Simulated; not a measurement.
**What other settings do to the phonons of BiN (model cell, started as zinc blende)**

Wanted: the effect of changed and faulty phonon settings on BiN (model cell, started as zinc blende).

Main program and level: unnamed code; DFT PBEsol, scalar-relativistic, plane waves, PAW.

The structure was built from a prototype and need not be the compound's stable phase.

### Step 1. Set-up

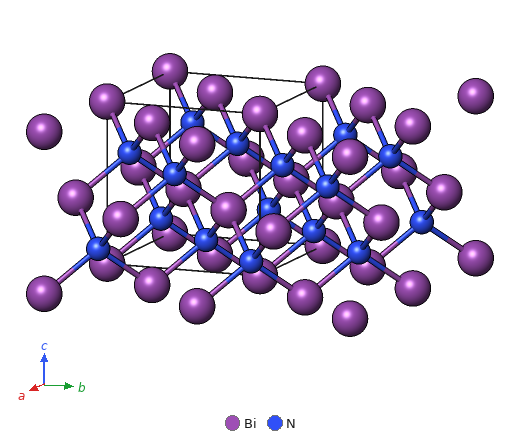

The cell as given, slightly off an axis (bismuth purple, nitrogen blue). 2×2×1 cells are drawn. This picture shows the conventional cell, with its axes. Bonds to atoms that aren't drawn are left out. Some periodic images of atoms are drawn too.

### Step 2. Zone-centre response

The cell comes from relaxations at this level that are not shown. The zone centre comes first: it holds the modes that light can see, as far as symmetry allows. No field response is asked, since the mesh shows no gap.

input.yaml

```yaml
crystal:
  lattice:
    - [0.0, 2.7401716009, 2.7401716009]
    - [2.7401716009, 0.0, 2.7401716009]
    - [2.7401716009, 2.7401716009, 0.0]
  atoms:
    - { symbol: Bi, position: [0.0, 0.0, 0.0] }
    - { symbol: "N", position: [0.25, 0.25, 0.25] }
kpoints:
  mp_grid: { grid: [16, 16, 16] }
hamiltonian:
  xc: pbesol
scf:
  occupations: { method: methfessel_paxton, width: 0.2 }
output:
  eigenvalues: true
phonons:
  method: dfpt
```

Run with:

```sh
> dft run input.yaml --threads 4 --pin off --max-ram 7168MiB --backend cpu --events-out ev --progress --plain --runs-dir out
```

Numbers of over 12 decimals in the logs are rounded to 6 here.

What it wrote:

```text
zone centre: on kpoints.mp_grid the ground state, and the responses unless they are solved on pairs of k-points, stand on 349 of the mesh's 4096 k-points, reduced under 8 symmetry operations, with k and −k counted as one. Each operation leaves every solved displacement unchanged or reverses it
Engine: dft, aarch64-unknown-linux-gnu
Pseudopotentials: kind: paw
Pseudopotential: Bi, paw, valence charge 15, recommended cutoff 420 eV (normal), Bi.paw
Pseudopotential: N, paw, valence charge 5, recommended cutoff 420 eV (normal), N.paw
Functional definition: PBEsol
  exchange = pbesol_x
  correlation = pbesol_c
Crystal: 2 atoms, lattice volume = 41.149 Å³
Basis set: ecut = 420 eV, 821 PW (Γ), exchange–correlation on 54×54×54 points (8 copies of the dense FFT grid, shifted against one another)
Bands: 14, of which v1, the nominal top of the filled ones, is band 10 counted from 1 (9 counted from 0)
Symmetry: 24 space group operations
k-points: 349 of 4096 (irreducible under 8 space group operations, time reversal used)
Non-local potential: Bi, projectors of the file, l = 0: 2, l = 1: 2, l = 2: 2, l = 3: 2
Non-local potential: N, projectors of the file, l = 0: 2, l = 1: 2, l = 2: 1
PAW form: soft (Blöchl's): semilocal exchange-correlation on the pseudo side does not see the compensation charge
PAW frozen core: Bi, regenerated for the run's functional, and the local potential with it (the file was generated under x = pbe(κ = 0.804, μ = 0.219515), c = pbe(β = 0.066725))
PAW frozen core: N, regenerated for the run's functional, and the local potential with it (the file was generated under x = pbe(κ = 0.804, μ = 0.219515), c = pbe(β = 0.066725))
PAW one-centre angular grid: Bi, 590 points (default); XC on 64 Gauss nodes
PAW one-centre angular grid: N, 110 points (default); XC on 64 Gauss nodes
Initial density: superposition of atomic densities (neutral atoms: chi_scale 0, normalization atom), corrected by the library's trained network
Initial wavefunctions: pseudopotential atomic-orbital guess
Functional: x = pbesol(κ = 0.804, μ = 0.123457), c = pbesol(β = 0.046)
SCF iter   1: F=—  HF=-12618.913859 eV  |F-HF|=—  |Δ(HF+E_count)|=         —  Δρ=1.81e-2  dr2=1.86e-1  ethr=1.77e-3  ⟨swp⟩=5.0  Hψ=22939  notcnv=0
preconditioner: auto → LDOS  [metal: Δε(μ)=0.054 eV  Ē_g=19.056 eV  σ=0.200 eV  W_gap=0.22  n_scr=14 (ndim 8)  ℏωp=25.9 eV  f_vac=0.018  D(μ)=0.93/eV (n_scr^D=8)  β→1.0]
SCF iter   2: F=—  HF=-12618.883968 eV  |F-HF|=—  |Δ(HF+E_count)|=   2.99e-2  S|Δr|=    0.00e0  Δρ=6.33e-3  dr2=1.54e-2  ethr=9.28e-4  ⟨swp⟩=2.0  Hψ=8720  notcnv=0
preconditioner: auto → Kerker (q_TF=auto, 2.419 Å⁻¹)  [metal: Δε(μ)=0.001 eV  Ē_g=19.061 eV  σ=0.200 eV  W_gap=0.00  n_scr=14 (ndim 8)  ℏωp=25.9 eV  f_vac=0.012  D(μ)=0.79/eV (n_scr^D=0)  β→0.5]
SCF iter   3: F=—  HF=-12618.881179 eV  |F-HF|=—  |Δ(HF+E_count)|=   2.79e-3  S|Δr|=    0.00e0  Δρ=9.11e-4  dr2=1.59e-4  ethr=7.70e-5  ⟨swp⟩=2.1  Hψ=5861  notcnv=0
SCF iter   4: F=—  HF=-12618.881254 eV  |F-HF|=—  |Δ(HF+E_count)|=   7.49e-5  S|Δr|=    0.00e0  Δρ=2.51e-4  dr2=4.22e-5  ethr=7.93e-7  ⟨swp⟩=2.0  Hψ=6450  notcnv=0
SCF iter   5: F=—  HF=-12618.881259 eV  |F-HF|=—  |Δ(HF+E_count)|=   4.89e-6  S|Δr|=    0.00e0  Δρ=7.87e-5  dr2=4.48e-6  ethr=2.11e-7  ⟨swp⟩=2.0  Hψ=6231  notcnv=0
SCF iter   6: F=—  HF=-12618.881269 eV  |F-HF|=—  |Δ(HF+E_count)|=   9.44e-6  S|Δr|=    0.00e0  Δρ=2.71e-5  dr2=4.99e-7  ethr=2.24e-8  ⟨swp⟩=2.1  Hψ=6125  notcnv=0
SCF iter   7: F=—  HF=-12618.881265 eV  |F-HF|=—  |Δ(HF+E_count)|=   3.99e-6  S|Δr|=    0.00e0  Δρ=3.34e-6  dr2=2.61e-9  ethr=2.50e-9  ⟨swp⟩=2.8  Hψ=8587  notcnv=0
SCF iter   8: F=—  HF=-12618.881265 eV  |F-HF|=—  |Δ(HF+E_count)|=   1.64e-9  S|Δr|=    0.00e0  Δρ=1.18e-6  dr2=6.35e-10  ethr=1.30e-11  ⟨swp⟩=2.1  Hψ=6890  notcnv=0
SCF iter   9: F=-12618.881265 eV  HF=-12618.881265 eV  |F-HF|=1.27e-11  |Δ(HF+E_count)|=  9.64e-11  S|Δr|=    0.00e0  Δρ=1.14e-7  dr2=5.77e-12  ethr=1.00e-12  ⟨swp⟩=5.0  Hψ=26539  notcnv=0
SCF 1 converged in 9 iterations: F = -12618.881265 eV  dr2 = 5.77e-12
  greatest PAW one-centre occupation: 0.989 electrons in one spin orbital (limit 2), on the Bi atom at site 0 (counted from 0), in its partial waves of l = 2
DFPT response loops at Γ: preconditioner auto → Kerker (q_TF=auto, 2.419 Å⁻¹) (partly filled bands, converged f_vac=0.011); β = 1.00, the filter's whole step (`scf.mixing.beta` (0.50) is not read by the response loops under this deck's `scf.mixing.preconditioner`; to damp them name `kerker` or `kerker_dos`, under which they read `scf.mixing.beta`, and type it under 1.00, their step now; both keys bind the ground state too); Broyden in place of MSR1
SCF converged after 9 iterations
Stability not checked: this state was not tested for a lower state beside it, because cold or Methfessel-Paxton smearing, or corrected tetrahedra, fill the levels in a way that the test cannot read (fill_not_monotonic; see scf.lower_state_search)
Free energy (F): -12618.881265 eV
Harris-Foulkes:  -12618.881265 eV  (|F-HF|=1.27e-11)
Internal energy: -12618.880265 eV  (E = F + TS)
E sigma→0 (E₀):  -12618.881015 eV
Entropy (-TS):   -0.000999 eV (-0.500 meV/atom)
Fermi energy:    9.981247 eV
--- Per-component energies (eV) ---
  E_band       = -95.856585
  E_kinetic    = 427.609639
  E_local      = -1697.342854  (includes V_loc(G=0)·N_el)
  E_nonlocal   = 611.029055
  E_hartree    = 543.852201
  E_xc         = -209.300983
  E_vxc        = -219.320100  (∫ρ·V_xc dr)
  E_paw        = -10630.967595  (= ΣΔE_a)
  E_vpaw       = -305.536327  (= ΣTr[D̂ρ^β])
  E_aug_tail   = -0.000384  (compensation charges beyond the density's cutoff)
  E_ewald      = -1663.877196
  E_core_change = 0.117851  (= ΣΔE_core)
  E_smearing   = -0.000999  (= −TS)
  E_closure    = 0.000000  (closes the sum)
  Σ components = -12618.881265   (vs F -12618.881265, Δ=0.00e0)
--- Band table (eV; the first three rows and the last of 349) ---
  k-point 0: bands = [... 6 lower, 2.9452, 7.8293, 7.8293, 7.8293, 13.0047, 13.0047, 13.0047, 16.2383]
  k-point 1: bands = [... 6 lower, 2.8401, 7.7891, 7.7891, 7.8242, 12.7679, 13.0553, 13.0553, 16.6457]
  k-point 2: bands = [... 6 lower, 2.5381, 7.6794, 7.6794, 7.7854, 12.3700, 13.1891, 13.1891, 17.4576]
  k-point 348: bands = [... 6 lower, -0.8705, 5.0451, 5.2476, 10.3284, 11.9228, 12.3407, 15.3723, 16.8137]
--- Phonons (Γ-DFPT): 2 representative perturbations + reference, on 349 of 4096 k-points (Σ response iterations 6) ---
  k mesh reduced under 8 symmetry operations, with k and −k counted as one. Each operation leaves every solved displacement unchanged or reverses it
  ASR residual: 6.498e-5 → 0.000e0 eV/Å²; symmetrization residual: 2.987e-7 eV/Å²
  ASR residual per site (eV/Å²): 8.47e-6 6.50e-5
  Γ frequencies (cm⁻¹): 0.00 0.00 0.00 309.70 309.70 309.70
  non-analytic LO–TO correction: not included (Born effective charges unavailable; polar crystals: no LO–TO splitting at Γ)
```

Elapsed: 19 s, on 4 threads of Arm Neoverse V1, shared host; peak memory 0.87 GiB.

Numbers from this step:

```
volume per atom                                         : 20.57 Å³
gap on the k-mesh                                       : 0 eV
sum-rule residual before enforcement                    : 6.50e-5 eV/Å²
point group                                             : -43m
highest optical mode at the zone centre (no LO-TO term) : 309.7 cm⁻¹
lowest optical zone-centre mode                         : 309.7 cm⁻¹
```

Patterns of degenerate modes are one choice out of their space. Modes at Γ, with each element's share of the kinetic energy:

```
mode  frequency (cm⁻¹)  symmetry  Bi %  N %
   1               0.0  acoustic    94    6
   2               0.0  acoustic    94    6
   3               0.0  acoustic    94    6
   4             309.7        T2     6   94
   5             309.7        T2     6   94
   6             309.7        T2     6   94
```

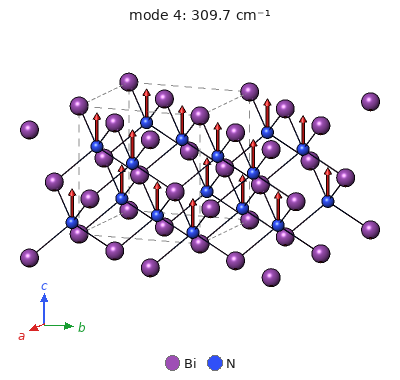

Displacement patterns of mode 4 at Γ; arrows are exaggerated. Bonds to atoms that aren't drawn are left out. 2×2×1 conventional cells are drawn. Some periodic images of atoms are drawn too.

Before it was imposed, the acoustic sum rule was missed by 6.5e-5 eV/Å². Small misses are needed for a sound result but don't prove that mesh and cutoff are converged. The lowest optical mode is real, 310 cm⁻¹.

### Step 3. The dispersion

Stability and thermal properties need the whole zone. Linear response on a 4×4×4 q mesh gives force constants as far as a supercell of that size would.

input.yaml: that of step 2 with these lines changed.

```diff
@@ -18 +18,8 @@
   method: dfpt
+  qmesh: [4, 4, 4]
+  temperatures: { t_max: 1000, t_step: 50 }
+  qpath:
+    path:
+      - [[0.0, 0.0, 0.0], [-0.5, -0.5, 0.0], [-0.375, -0.375, 0.25]]
+      - [[-0.375, 0.0, 0.375], [0.0, 0.0, 0.0], [0.0, 0.0, 0.5], [-0.5, -0.25, 0.25], [-0.5, -0.5, 0.0]]
+    npoints: 10
```

What it wrote:

```text
Warning: phonons: the dynamical matrix that this run interpolates holds no multipole term above the dipole-dipole one, and a site of this crystal is no centre of inversion, so its interpolated transverse optical and acoustic branches and sound speeds can stay off near Gamma, and the density of states and the thermodynamics with them. What a run solves at a wave vector of phonons.qpoints, Gamma apart, where the deck admits one, is free of this, and under fd what a larger phonons.supercell samples
[...]
Crystal: 2 atoms, lattice volume = 41.149 Å³
Basis set: ecut = 420 eV, 821 PW (Γ), exchange–correlation on 54×54×54 points (8 copies of the dense FFT grid, shifted against one another)
Bands: 14, of which v1, the nominal top of the filled ones, is band 10 counted from 1 (9 counted from 0)
Symmetry: 24 space group operations
k-points: 145 of 4096 (time reversal used)
[...]
SCF iter   1: F=—  HF=-12618.913948 eV  |F-HF|=—  |Δ(HF+E_count)|=         —  Δρ=1.81e-2  dr2=1.86e-1  ethr=1.77e-3  ⟨swp⟩=5.0  Hψ=9508  notcnv=0
[...]
SCF iter   9: F=-12618.881265 eV  HF=-12618.881265 eV  |F-HF|=1.27e-11  |Δ(HF+E_count)|=  1.09e-10  S|Δr|=    0.00e0  Δρ=1.16e-7  dr2=6.05e-12  ethr=1.00e-12  ⟨swp⟩=5.0  Hψ=10951  notcnv=0
SCF 1 converged in 9 iterations: F = -12618.881265 eV  dr2 = 6.05e-12
[...]
iter 1 solved again at ethr=8.67e-7 eV; its pass at ethr=3.10e-3 eV (dr2=1.73e-4 eV) is discarded
SCF iter   1: F=—  HF=-12618.881265 eV  |F-HF|=—  |Δ(HF+E_count)|=         —  Δρ=4.29e-6  dr2=3.82e-9  ethr=8.67e-7  ⟨swp⟩=3.2  Hψ=15337  notcnv=0
eigensolver tolerance schedule: the retry pair's looser diagonalisation over-reported the residual by 45450.04 of it (diagonalisation noise at an unbounded share of the residual, at the tolerance the schedule requests for it); recorded, not acted on — ethr = c·dr2/N_el stays at c = 1.0e-1
[...]
SCF iter   2: F=—  HF=-12618.881265 eV  |F-HF|=—  |Δ(HF+E_count)|=   5.77e-7  S|Δr|=    0.00e0  Δρ=2.63e-6  dr2=1.91e-9  ethr=1.91e-11  ⟨swp⟩=3.8  Hψ=5256  notcnv=0
[...]
SCF iter   7: F=-12618.881265 eV  HF=-12618.881265 eV  |F-HF|=9.09e-12  |Δ(HF+E_count)|=  9.09e-12  S|Δr|=    0.00e0  Δρ=8.91e-8  dr2=1.73e-12  ethr=1.00e-12  ⟨swp⟩=3.0  Hψ=4399  notcnv=0
SCF 2 converged in 7 iterations: F = -12618.881265 eV  dr2 = 1.73e-12
phonons: the bands overlap, so this run is a metal and interpolates without the dipole-dipole term. If the crystal is really an insulator or semiconductor, its LO-TO splitting is missing
NSCF: frozen V_eff on 145 k-points
[...]
DFPT response loops at q = (0, 0, 0) (fractional): preconditioner auto → Kerker (q_TF=auto, 2.419 Å⁻¹) (partly filled bands, converged f_vac=0.011); β = 1.00, the filter's whole step (`scf.mixing.beta` (0.50) is not read by the response loops under this deck's `scf.mixing.preconditioner`; to damp them name `kerker` or `kerker_dos`, under which they read `scf.mixing.beta`, and type it under 1.00, their step now; both keys bind the ground state too); Broyden in place of MSR1
[...]
SCF converged after 9 iterations
[...]
Free energy (F): -12618.881265 eV
[...]
Internal energy: -12618.880265 eV  (E = F + TS)
E sigma→0 (E₀):  -12618.881015 eV
Entropy (-TS):   -0.000999 eV (-0.500 meV/atom)
Fermi energy:    9.981247 eV
[...]
--- Band table (eV; the first three rows and the last of 145) ---
  k-point 0: bands = [... 6 lower, 2.9452, 7.8293, 7.8293, 7.8293, 13.0047, 13.0047, 13.0047, 16.2383]
  k-point 1: bands = [... 6 lower, 2.8401, 7.7891, 7.7891, 7.8242, 12.7679, 13.0553, 13.0553, 16.6457]
  k-point 2: bands = [... 6 lower, 2.5381, 7.6794, 7.6794, 7.7854, 12.3700, 13.1891, 13.1891, 17.4576]
  k-point 144: bands = [... 6 lower, -0.8705, 5.0451, 5.2476, 10.3284, 11.9228, 12.3407, 15.3723, 16.8137]
--- Phonons (Γ-DFPT): 2 representative perturbations + reference (Σ response iterations 6) ---
  ASR residual: 6.961e-5 → 0.000e0 eV/Å²; symmetrization residual: 6.999e-7 eV/Å²
  ASR residual per site (eV/Å²): 1.09e-5 6.96e-5
  Γ frequencies (cm⁻¹): 0.00 0.00 0.00 309.70 309.70 309.70
--- Phonons (arbitrary-q DFPT): 8 irreducible q on the 4×4×4 mesh ---
  q = [0.0000, 0.0000, 0.0000] (star 1, of the zone-centre solve; hermiticity 3.02e-7, symmetrization 1.25e-12): -0.00 0.00 0.00 309.70 309.70 309.70
  q = [0.0000, 0.0000, 0.2500] (star 8, 2 solved perturbations on 2176 of 4096 k-point pairs; hermiticity 2.86e-7, symmetrization 4.78e-13): -12.96 -12.96 62.11 248.86 292.08 292.08
[...]
q = [0.0000, 0.2500, 0.2500] (star 6, 4 solved perturbations in 3616 linear systems a pass and spin channel, the states on 1160 of 4096 k-point pairs; hermiticity 5.50e-7, symmetrization 2.46e-13): -72.69 -72.69 85.05 200.63 200.63 264.04
[...]
sum rule: each row above includes the acoustic sum rule's correction from the zone centre's row sums; it moved no ω² by more than (1.16 cm⁻¹)²
  mesh force constants: q→R imaginary residual 9.88e-19; ASR residual 6.961e-5 → 0.000e0 eV/Å²; symmetrization residual 1.776e-15 eV/Å²
  interpolated dispersion: 62 rows × 6 modes
  density of states and harmonic sums: on the 20×20×20 q-mesh, interpolated from the force constants of a 4×4×4 supercell (no non-analytic term)
  largest difference from the sums on the solved wave vectors: F 1.00e-1 eV, S 1.30e-4 and C_V 2.96e-5 eV/K
  zero-point energy: 0.051731 eV/cell   skipped modes (ω ≤ 0): 332, of them read as no rigid motion or as one in doubt: 329 (1.265e0 modes/cell left out, lowest -107.01 cm⁻¹)   left out of the sums: 2.11e-1 of the cell's modes: C_V's classical limit lies that fraction below 3 k_B per atom; for a crystal, a wire or a layer, F and S can be off by more, and a phonons.interpolated_qmesh denser along its periods is the remedy for the sampling
```

It took 8.8 min on 4 threads; peak memory 4.5 GiB.

Numbers from this step:

```yaml
sum_rule_residual_before_enforcement: 6.96e-5 eV/Å²
lowest_frequency_on_the_path: -107.0 cm⁻¹
highest_frequency_on_the_path_or_at_a_solved_wavevector: 310.1 cm⁻¹
lowest_mode_on_the_q_mesh_acoustic_modes_at_gamma_apart: -107.0 cm⁻¹
```

Frequencies (cm⁻¹) solved at each irreducible wavevector; negative means imaginary. Frequencies by wavevector, by row:

```
q in reciprocal lattice units  star  mode 1  mode 2  mode 3  mode 4  mode 5  mode 6
                        0 0 0     1       0       0       0   309.7   309.7   309.7
                     0 0 0.25     8     -13     -13    62.1   248.9   292.1   292.1
                     0 0 -0.5     4      33      33   123.5   289.1   289.1   301.5
                  0 0.25 0.25     6   -72.7   -72.7      85   200.6   200.6     264
                  0 0.25 -0.5    24   -30.1   -20.4   113.7   182.6   205.8   295.9
                 0 0.25 -0.25    12   -27.1    22.6   103.8   205.5   275.5   285.8
                  0 -0.5 -0.5     3    -107    -107   108.9     111     111   272.9
              0.25 -0.5 -0.25     6   -80.1    51.5   114.5   138.2   153.4   251.5
```

Symmetry leaves 8 wavevectors to solve. The lowest mode among them, the acoustic zeros apart, lies at q = (0, -0.5, -0.5) and is imaginary, 107.0i cm⁻¹, so the energy falls along it.

[end of part 1 of 2]

[Logs are printed without paths, hosts, clocks, repeated set-up lines and the standing remarks that a program may print on its own settings, such as how far it seeks lower states.]

[Hosts, paths, dates, database ids (printed as entryN), source tags and the programs' standing remarks are cut or masked in the printed files.]
